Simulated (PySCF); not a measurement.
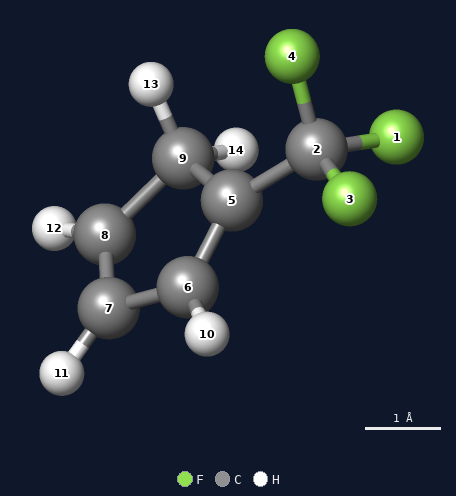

Figure 1. The structure as given in the input (ball-and-stick view, seen at a tilt; atoms are numbered from 1 in the order of the input). Bond lengths as drawn: C–C 1.34 to 1.50 Å, C–F 1.34 to 1.35 Å and C–H 1.07 to 1.09 Å.

# C₆H₅F₃: spin–spin coupling calculation

System: C₆H₅F₃.
Method: HSE06/aug-cc-pVDZ indirect spin-spin coupling, non-relativistic, IEF-PCM chloroform (PySCF 2.14.0).

The geometry comes from this level: GFN2-xTB. It belongs to a series of runs on one base structure; here: solvent chloroform; HSE06/aug-cc-pVDZ. Figures and captions count atoms from 1; the log counts them from 0 in places.

## The program's output
```
coarse grid: 12880 points
cycle   1  E = -530.5706972279  dE =  1.613e+00  |g| = 8.459e-01  |ddm| = 1.673e+01
cycle   2  E = -530.4018609531  dE =  1.688e-01  |g| = 1.309e+00  |ddm| = 5.400e+00
cycle   3  E = -530.7019982951  dE = -3.001e-01  |g| = 1.141e-01  |ddm| = 3.087e+00
cycle   4  E = -530.7042855065  dE = -2.287e-03  |g| = 6.678e-02  |ddm| = 4.990e-01
cycle   5  E = -530.7054203232  dE = -1.135e-03  |g| = 9.813e-03  |ddm| = 1.910e-01
cycle   6  E = -530.7054412935  dE = -2.097e-05  |g| = 3.856e-03  |ddm| = 5.648e-02
cycle   7  E = -530.7054447670  dE = -3.473e-06  |g| = 3.678e-04  |ddm| = 1.138e-02
final grid: 128920 points
cycle   8  E = -530.7164734651  dE = -5.268e-05  |g| = 1.492e-02  |ddm| = 4.582e-01
cycle   9  E = -530.7164356140  dE =  3.785e-05  |g| = 2.143e-02  |ddm| = 8.205e-02
cycle  10  E = -530.7165114960  dE = -7.588e-05  |g| = 1.078e-03  |ddm| = 4.492e-02
cycle  11  E = -530.7165117998  dE = -3.038e-07  |g| = 4.365e-04  |ddm| = 4.372e-03
cycle  12  E = -530.7165118469  dE = -4.711e-08  |g| = 1.271e-04  |ddm| = 1.474e-03
cycle  13  E = -530.7165118505  dE = -3.585e-09  |g| = 2.927e-05  |ddm| = 4.409e-04
cycle  14  E = -530.7165118507  dE = -1.844e-10  |g| = 7.558e-06  |ddm| = 8.716e-05
```

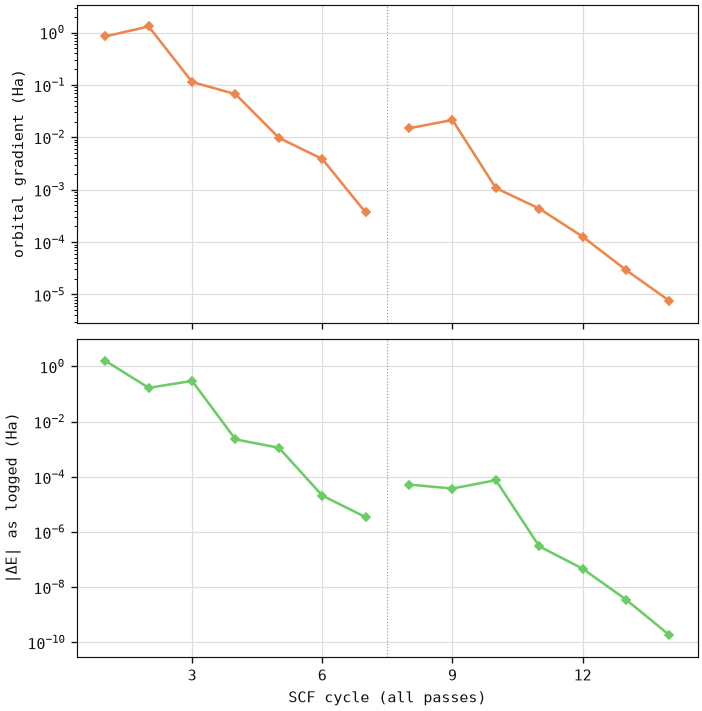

Figure 2. Convergence of the self-consistent field: orbital gradient and size of the energy change against the SCF cycle. The dotted line marks the change from a coarse to the final integration grid. The first 7 cycles use a coarse grid, the final grid takes over at cycle 8, and the field converges after 14 cycles in all.

```
converged SCF energy = -530.7165118507

Indirect spin-spin couplings (Hz)
  i      j    bonds     total        FC       PSO       DSO        SD
  0 F    1 C    1   -235.809  -217.704   -26.576     1.518     6.952
  0 F    2 F    2    114.009    98.105   -24.884    -0.127    40.914
  0 F    3 F    2    134.530   122.125   -29.402    -0.072    41.880
  0 F    4 C    2     21.037    21.555    -2.574     0.203     1.853
  0 F    5 C    3      9.177     9.852     1.872    -0.197    -2.351
  0 F    6 C    4     -3.063    -3.395     0.166    -0.213     0.378
  0 F    7 C    4      4.109     5.561    -0.275    -0.167    -1.009
  0 F    8 C    3     -1.261    -0.876    -0.470     0.096    -0.012
  0 F    9 H    4     -4.591    -3.740     1.081    -0.908    -1.024
  0 F   10 H    5      1.412     1.912     0.714    -1.018    -0.196
  0 F   11 H    5     -3.690    -2.843     0.468    -0.843    -0.472
  0 F   12 H    4     -0.452    -0.409     0.306    -0.340    -0.009
  0 F   13 H    4     -0.281    -0.116    -1.215     1.078    -0.029
  1 C    2 F    1   -223.165  -203.180   -28.039     1.524     6.530
  1 C    3 F    1   -235.685  -217.589   -26.575     1.518     6.960
  1 C    9 H    3      2.114     2.067    -0.120     0.166         -
  1 C   10 H    4      0.379     0.422     0.187    -0.229         -
  1 C   11 H    4      1.555     1.564     0.221    -0.230         -
  1 C   12 H    3      0.734     0.689    -0.173     0.218         -
  1 C   13 H    3      0.742     0.696    -0.173     0.219         -
  2 F    3 F    2    114.176    97.951   -24.588    -0.127    40.940
  2 F    4 C    2     27.937    30.454    -2.710     0.169     0.024
  2 F    5 C    3      0.315     1.042    -1.505     0.161     0.616
  2 F    6 C    4     -1.100    -0.568    -0.036    -0.182    -0.313
  2 F    7 C    4      2.263     1.063     0.735    -0.250     0.715
  2 F    8 C    3      7.715     6.170     0.880    -0.285     0.950
  2 F    9 H    4      0.663     1.010    -1.483     1.236    -0.099
  2 F   10 H    5     -0.500    -0.185     0.508    -0.776    -0.046
  2 F   11 H    5      2.559     2.830     0.810    -1.132     0.051
  2 F   12 H    4     -1.408    -0.761     0.590    -1.200    -0.038
  2 F   13 H    4     -1.412    -0.765     0.592    -1.203    -0.035
  3 F    4 C    2     21.224    21.735    -2.567     0.204     1.853
  3 F    5 C    3      9.224     9.871     1.901    -0.198    -2.350
  3 F    6 C    4     -3.013    -3.350     0.169    -0.213     0.381
  3 F    7 C    4      4.061     5.516    -0.274    -0.167    -1.014
  3 F    8 C    3     -1.235    -0.840    -0.483     0.098    -0.009
  3 F    9 H    4     -4.570    -3.723     1.087    -0.915    -1.019
  3 F   10 H    5      1.415     1.914     0.716    -1.019    -0.195
  3 F   11 H    5     -3.669    -2.821     0.470    -0.844    -0.474
  3 F   12 H    4     -0.239    -0.069    -1.226     1.085    -0.029
  3 F   13 H    4     -0.437    -0.394     0.295    -0.330    -0.008
  4 C    9 H    2     -0.251     1.286    -1.285    -0.252         -
  4 C   10 H    3      7.648     7.958     0.149    -0.459         -
  4 C   11 H    3      3.178     3.377     0.217    -0.416         -
  4 C   12 H    2     -6.909    -6.900    -0.129     0.121         -
  4 C   13 H    2     -6.912    -6.903    -0.129     0.120         -
  5 C    9 H    1    184.097   183.466    -0.385     1.016         -
  5 C   10 H    2      5.349     5.990    -0.343    -0.298         -
  5 C   11 H    3      9.225     9.579     0.182    -0.537         -
  5 C   12 H    3      4.470     4.750     0.054    -0.334         -
  5 C   13 H    3      4.479     4.758     0.054    -0.334         -
  6 C    9 H    2      3.271     3.898    -0.327    -0.300         -
  6 C   10 H    1    185.484   184.661    -0.066     0.890         -
  6 C   11 H    2      1.871     3.482    -1.110    -0.502         -
  6 C   12 H    3      3.816     4.111     0.067    -0.362         -
  6 C   13 H    3      3.811     4.106     0.067    -0.362         -
  7 C    9 H    3      7.344     7.711     0.174    -0.542         -
  7 C   10 H    2      0.380     2.007    -1.119    -0.508         -
  7 C   11 H    1    191.628   191.071    -0.305     0.862         -
  7 C   12 H    2     -6.725    -6.622    -0.021    -0.082         -
  7 C   13 H    2     -6.700    -6.597    -0.022    -0.081         -
  8 C    9 H    3      6.789     7.048     0.235    -0.494         -
  8 C   10 H    3      7.172     7.433     0.257    -0.518         -
  8 C   11 H    2      7.188     7.567    -0.102    -0.277         -
  8 C   12 H    1    147.803   146.084     0.655     1.064         -
  8 C   13 H    1    147.731   146.012     0.656     1.064         -
  9 H   10 H    3      1.546     1.715     0.483    -0.651         -
  9 H   11 H    4     -0.164     0.554     1.335    -2.053         -
  9 H   12 H    4     -2.378    -1.765     1.220    -1.833         -
  9 H   13 H    4     -2.384    -1.771     1.220    -1.833         -
 10 H   11 H    3      3.941     4.439     0.603    -1.101         -
 10 H   12 H    4     -2.105    -1.494     1.227    -1.838         -
 10 H   13 H    4     -2.110    -1.499     1.226    -1.837         -
 11 H   12 H    3      1.359     1.545     0.603    -0.789         -
 11 H   13 H    3      1.365     1.548     0.597    -0.780         -
 12 H   13 H    2    -21.843   -21.608     1.465    -1.699         -
```

This output came from the following input.

## Input file
```
{"job": {"kind": "j", "xc": "HSE06", "basis": "aug-cc-pVDZ", "solvent": "chloroform"}, "charge": 0, "multiplicity": 1}
F      2.503783     0.886487    -0.578851
C      1.923507    -0.239593    -0.110632
F      2.387414    -1.245961    -0.863452
F      2.436627    -0.419016     1.125588
C      0.442082    -0.152882    -0.101313
C     -0.435711    -0.942551    -0.745820
C     -1.773591    -0.488392    -0.448368
C     -1.711902     0.571121     0.372078
C     -0.290023     0.893189     0.677159
H     -0.197712    -1.776654    -1.380493
H     -2.658765    -0.952259    -0.841845
H     -2.533873     1.134937     0.771382
H     -0.073280     0.829349     1.745963
H     -0.019232     1.901752     0.356438
```

The first line tells a small driver script what to run in PySCF; the rest is the geometry in Å.

Launched with:
```bash
OMP_NUM_THREADS=1 python <driver script> task.json out
```

## Summary

- outcome: converged
- total energy: −530.716512 hartree
- HOMO: −6.49 eV
- LUMO: −1.58 eV
- dipole moment: 3.39 D
- hardware: 1 CPU thread, shared host
- wall time: 71 s
- peak memory: 1.3 GiB

Settings chosen away from the usual ones: solvent chloroform; HSE06/aug-cc-pVDZ.

Hardware used: one thread of Arm Neoverse V2. The machine was shared with other jobs.
